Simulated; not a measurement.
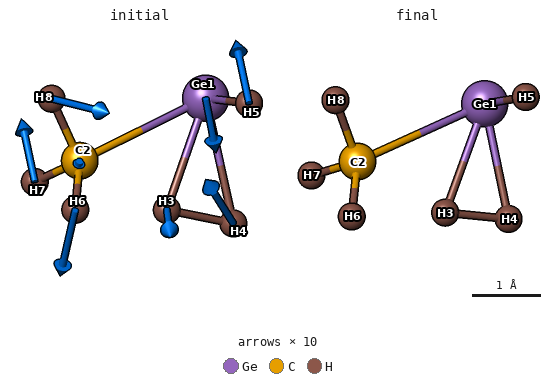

The structure of CH$_{6}$Ge before (left) and after (right) a constrained relaxation, at one scale. The blue arrows give the displacements, magnified 10 times.

A ball-and-stick model, seen at a tilt.

The reaction that was planned forms C2–H3 and breaks Ge1–C2, Ge1–H3 (atoms numbered from 1 in input order).

The calculation used RKS PBE0-D4/def2-SVP. Set-up: held fixed: the distance between atoms 2 (C) and 3 (H), the distance between atoms 1 (Ge) and 2 (C), the distance between atoms 1 (Ge) and 3 (H), counting from 1; force threshold 0.04 eV/Å; at most 150 steps.

**What changed between the two?**

H6 moves most after the best rigid fit: 0.13 Å. Largest moves by element: H 0.13 Å, Ge 0.10 Å, C 0.02 Å. Some distances before and after: Ge1–H4 1.901 → 1.745 Å, H3–H4 1.114 → 1.054 Å, Ge1–H5 1.625 → 1.594 Å, C2–H6 1.091 → 1.104 Å. Bond angles that change, for instance: Ge1–C2–H7 111.1° → 107.9°, H7–C2–H8 106.8° → 109.5°, H4–Ge1–H5 83.9° → 86.6°. Over 6 accepted moves (7 points after the start) the energy falls by 11.2 kJ/mol. Largest force component left free by the constraints: 0.76 eV/Å at the start, 0.013 eV/Å at the end. The line search rejected the trial step at point 5 of the run, counted from 0.

Cost: the PBE0-D4/def2-SVP run behind this (8 atoms in its input) took 9.5 s (wall time) on 2 threads of Arm Neoverse V2. The command was `dft run in.yaml --threads 2 --pin off --events-out ev --progress --plain --max-ram 4352MiB`. The host was shared with other jobs. The program was a development build.
